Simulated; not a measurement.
# Cu interstitial in Si: how the atoms around it move

A Cu interstitial in Si, a crystal with space group Fd3̄m: neutral, in a supercell of 65 atoms whose total spin moment was set to 1 μB. The atoms were relaxed with r²SCAN.

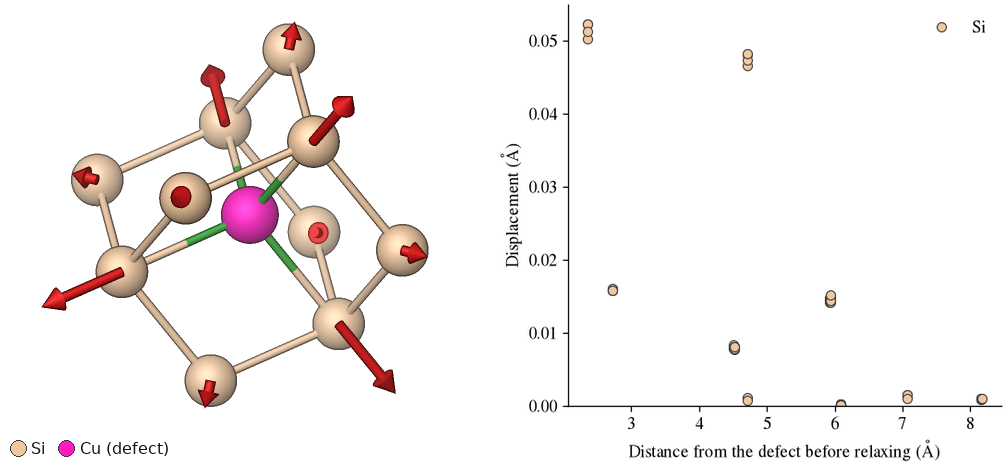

Left: the surroundings of the defect before relaxing, with arrows 29 times as long as the displacements. Right: how far each other atom moves.

The nearest neighbours of the Cu atom are four Si. Their distance from it grows from 2.36 to 2.41 Å on average. The largest displacement of another atom is 0.05 Å; beyond 5.4 Å, half the shortest distance between a defect and its periodic image, no atom moves by more than 0.02 Å.

Cost of the run (relaxation of atoms, r2SCAN, spin-polarised, CuSi64, 65 atoms, k-mesh 1×1×1, cutoff 500 eV): 2.8 min of wall time on 4 threads of Arm Neoverse V2, shared host.
